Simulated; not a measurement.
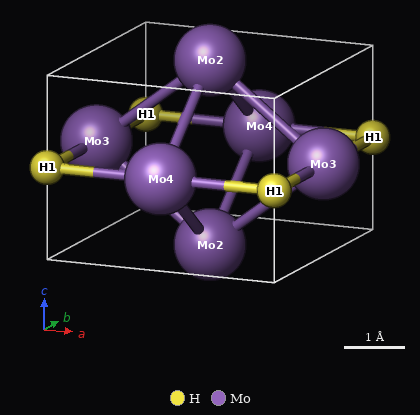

*The input geometry (ball-and-stick view of the cell of the calculation, seen slightly off an axis; atoms are numbered from 1 in the order of the input).*

# Single-point calculation of Mo$_{3}$H

The run: single-point calculation of Mo$_{3}$H (4 atoms in the cell). Method and program: DFT PBE, scalar-relativistic, plane waves, PAW, no spin polarisation.

The structure was made by swapping elements on the sites of another compound; it need not be a known phase. It belongs to a series of runs on one base structure; here: the structure that the rattled Cu3Au (L1_2) type (Pm-3m, No. 221) fell into. Figures and captions count atoms from 1; the log counts them from 0 in places.

The input:
```yaml
crystal:
  lattice:
    - [4.1847572175, 0.0, 0.0]
    - [0.0, 4.1847572175, 0.0]
    - [0.0, 0.0, 3.2040022514]
  atoms:
    - { symbol: H, position: [0.0, 0.0, 0.5] }
    - { symbol: Mo, position: [0.5, 0.5, 0.0] }
    - { symbol: Mo, position: [0.0, 0.5, 0.5] }
    - { symbol: Mo, position: [0.5, 0.0, 0.5] }
basis:
  ecutwfc: 420
kpoints:
  mp_grid: { grid: [4, 4, 6] }
hamiltonian:
  xc: pbe
scf:
  occupations: { method: gaussian, width: 0.1 }
  lower_state_search: "off"
output:
  forces: true
  stress: true
  eigenvalues: true
```

Machine: 1 thread of Arm Neoverse V1, 24 GiB of memory available, shared host.

Run as:
```bash
dft run input.yaml --threads 1 --pin off --max-ram 2560MiB --backend cpu --events-out ev --progress --plain --runs-dir out
```

Output:
```
Engine: dft, aarch64-unknown-linux-gnu
Pseudopotentials: kind: paw
Pseudopotential: H, paw, valence charge 1, recommended cutoff 420 eV (normal), H.paw
Pseudopotential: Mo, paw, valence charge 14, recommended cutoff 420 eV (normal), Mo.paw
Functional definition: PBE
  parameter kappa = 0.804
  parameter beta = 0.06672455060314922
  exchange = pbe_x(kappa = kappa, mu = beta*pi^2/3)
  correlation = pbe_c(beta = beta)
Crystal: 4 atoms, lattice volume = 56.109 Å³
Basis set: ecut = 420 eV, 1091 PW (Γ), exchange–correlation on 60×60×48 points (8 copies of the dense FFT grid, shifted against one another)
Bands: 26, of which v1, the nominal top of the filled ones, is band 22 counted from 1 (21 counted from 0)
Symmetry: 16 space group operations
Space group: P4/mmm (ITA 123), of the structure as read, at distance tolerance 3.8e-5 Å
k-points: 24 of 96
Non-local potential: H, projectors of the file, l = 0: 2, l = 1: 1
Non-local potential: Mo, projectors of the file, l = 0: 3, l = 1: 2, l = 2: 2, l = 3: 1
PAW form: soft (Blöchl's): semilocal exchange-correlation on the pseudo side does not see the compensation charge
PAW one-centre angular grid: H, 110 points (default); XC on 64 Gauss nodes
PAW one-centre angular grid: Mo, 590 points (default); XC on 64 Gauss nodes
Initial density: superposition of atomic densities (neutral atoms: chi_scale 0, normalization atom), corrected by the library's trained network
Initial wavefunctions: pseudopotential atomic-orbital guess
Functional: x = pbe(κ = 0.804, μ = 0.2195149727645171), c = pbe(β = 0.06672455060314922)
SCF iter   1: F=—  HF=-14881.585491 eV  |F-HF|=—  |Δ(HF+E_count)|=         —  Δρ=1.08e-2  dr2=7.97e-2  ethr=1.77e-3  ⟨swp⟩=5.6  Hψ=5562  notcnv=0
automatic band count: the SCF goes on with 30 bands, as 26 were too few: the levels above may hold too much charge
preconditioner: auto → Kerker (q_TF=auto, 2.610 Å⁻¹)  [metal: Δε(μ)=0.073 eV  Ē_g=5.368 eV  σ=0.100 eV  W_gap=0.39  n_scr=18 (ndim 8)  ℏωp=21.6 eV  f_vac=0.003  D(μ)=3.25/eV (n_scr^D=30)]
SCF iter   2: F=—  HF=-14881.575136 eV  |F-HF|=—  |Δ(HF+E_count)|=   1.04e-2  Δρ=5.91e-3  dr2=2.67e-2  ethr=1.85e-4  ⟨swp⟩=1.0  Hψ=912  notcnv=0
SCF iter   3: F=—  HF=-14881.570417 eV  |F-HF|=—  |Δ(HF+E_count)|=   4.72e-3  Δρ=7.89e-4  dr2=2.73e-4  ethr=6.21e-5  ⟨swp⟩=2.5  Hψ=881  notcnv=0
SCF iter   4: F=—  HF=-14881.570431 eV  |F-HF|=—  |Δ(HF+E_count)|=   1.39e-5  Δρ=1.84e-4  dr2=2.66e-5  ethr=6.34e-7  ⟨swp⟩=2.3  Hψ=1008  notcnv=0
SCF iter   5: F=—  HF=-14881.570437 eV  |F-HF|=—  |Δ(HF+E_count)|=   6.85e-6  Δρ=5.06e-5  dr2=1.90e-6  ethr=6.18e-8  ⟨swp⟩=2.1  Hψ=874  notcnv=0
SCF iter   6: F=—  HF=-14881.570438 eV  |F-HF|=—  |Δ(HF+E_count)|=   8.22e-7  Δρ=1.49e-5  dr2=2.44e-7  ethr=4.41e-9  ⟨swp⟩=2.0  Hψ=834  notcnv=0
SCF iter   7: F=-14881.570438 eV  HF=-14881.570438 eV  |F-HF|=1.86e-9  |Δ(HF+E_count)|=   2.63e-8  Δρ=4.24e-6  dr2=1.39e-8  ethr=2.33e-10  ⟨swp⟩=8.4  Hψ=2585  notcnv=0
SCF 1 converged in 7 iterations: F = -14881.570438 eV  dr2 = 1.39e-8
  greatest PAW one-centre occupation: 0.999 electrons in one spin orbital (limit 2), on the Mo atom at site 1 (counted from 0), in its partial waves of l = 0
```

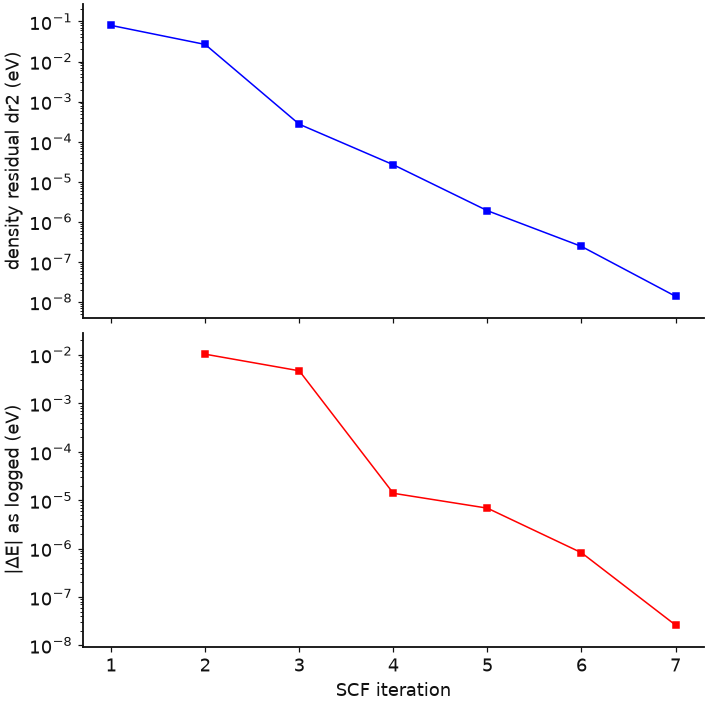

*Convergence of the self-consistent field: density residual dr2 and size of the energy change against the SCF iteration.*

The residual falls at every step.

```
SCF converged after 7 iterations
Free energy (F): -14881.570438 eV
Harris-Foulkes:  -14881.570438 eV  (|F-HF|=1.86e-9)
Internal energy: -14881.550707 eV  (E = F + TS)
E sigma→0 (E₀):  -14881.560573 eV
Entropy (-TS):   -0.019731 eV (-4.933 meV/atom)
Fermi energy:    17.237879 eV
--- Per-component energies (eV) ---
  E_band       = -308.325122
  E_kinetic    = 1336.096667
  E_local      = -3059.205227  (includes V_loc(G=0)·N_el)
  E_nonlocal   = 432.595642
  E_hartree    = 1056.281505
  E_xc         = -557.918304
  E_vxc        = -696.645367  (∫ρ·V_xc dr)
  E_paw        = -9605.171168  (= ΣΔE_a)
  E_vpaw       = -433.731869  (= ΣTr[D̂ρ^β])
  E_aug_tail   = -0.000932  (compensation charges beyond the density's cutoff)
  E_ewald      = -4484.228890
  E_smearing   = -0.019731  (= −TS)
  E_closure    = 0.000000  (closes the sum)
  Σ components = -14881.570438   (vs F -14881.570438, Δ=0.00e0)
--- Forces (eV/Å), atoms counted from 1 ---
  atom   1  H     -0.00000000    -0.00000000     0.00000000
  atom   2  Mo     0.00000000     0.00000000     0.00000000
  atom   3  Mo     0.00000000     0.00000000     0.00000000
  atom   4  Mo     0.00000000     0.00000000     0.00000000
  max |Σ_I F_I| component: 1.52e-28 eV/Å
--- Stress (GPa, compression-positive) ---
        0.304619       0.000000       0.000000
        0.000000       0.304619       0.000000
        0.000000       0.000000       1.073709
  P = ⅓ Tr σ = 0.5610 GPa (5.610 kbar)
--- Band table (eV; the first three rows and the last of 24) ---
  k-point 0: bands = ["-43.9180", "-43.7013", "-43.3626", "-18.5599", "-18.5599", "-18.1992", "-17.7642", "-17.7642", "-17.6990", "-17.1197", "-16.9764", "-16.9764", "9.3737", "11.0939", "12.7087", "12.9929", "13.1238", "13.9846", "13.9846", "18.2851", "18.3689", "18.3689", "19.4243", "20.0850", "20.3665", "20.3665", "20.5560", "20.9583", "22.6480", "22.6480"]
  k-point 1: bands = ["-43.8889", "-43.6973", "-43.3850", "-18.4689", "-18.4689", "-18.1870", "-17.7577", "-17.7577", "-17.7524", "-17.2503", "-17.0777", "-17.0777", "9.6613", "11.6360", "13.1302", "13.2441", "13.7046", "14.1103", "14.1103", "17.6299", "17.6299", "18.4964", "18.8923", "19.6092", "19.6092", "20.1128", "20.5731", "20.7106", "23.4628", "23.4628"]
  k-point 2: bands = ["-43.8201", "-43.6892", "-43.4403", "-18.2320", "-18.2320", "-18.1168", "-17.8579", "-17.7365", "-17.7365", "-17.5536", "-17.3433", "-17.3433", "10.2279", "12.9511", "13.9060", "14.1687", "14.5266", "14.5266", "15.1218", "16.5375", "16.5375", "17.7133", "18.1444", "18.1444", "18.9501", "20.0732", "20.0919", "20.6075", "21.5997", "25.1842"]
  k-point 23: bands = ["-43.7295", "-43.7295", "-43.4759", "-18.8771", "-18.4694", "-18.4694", "-18.1055", "-17.5890", "-17.5730", "-17.0801", "-17.0801", "-16.9196", "12.4889", "12.4889", "12.5886", "13.3087", "13.7347", "14.0761", "16.1432", "16.1432", "18.0814", "19.0783", "19.6073", "19.6320", "19.6320", "19.7715", "19.9459", "19.9459", "20.8403", "20.8403"]
```

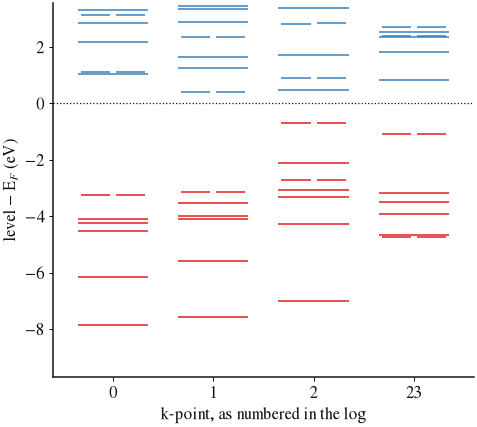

*Kohn–Sham levels near the Fermi level (dotted) at the few k-points that the log prints; levels within 0.02 eV of each other stand side by side.*

The system is metallic on the full mesh.

Summary:

| quantity | value |
| --- | --- |
| outcome | converged |
| space group (tolerance 0.01 Å) | P4/mmm (123) |
| electrons treated | 43 |
| free energy | −14881.5704 eV |
| Fermi energy | 17.238 eV |
| gap on the k-point mesh | none (metallic) |
| pressure | 0.56 GPa |
| largest force (length of the vector) | under 0.001 eV/Å |
| wall time | 2.5 s |
| peak memory | 0.31 GiB |
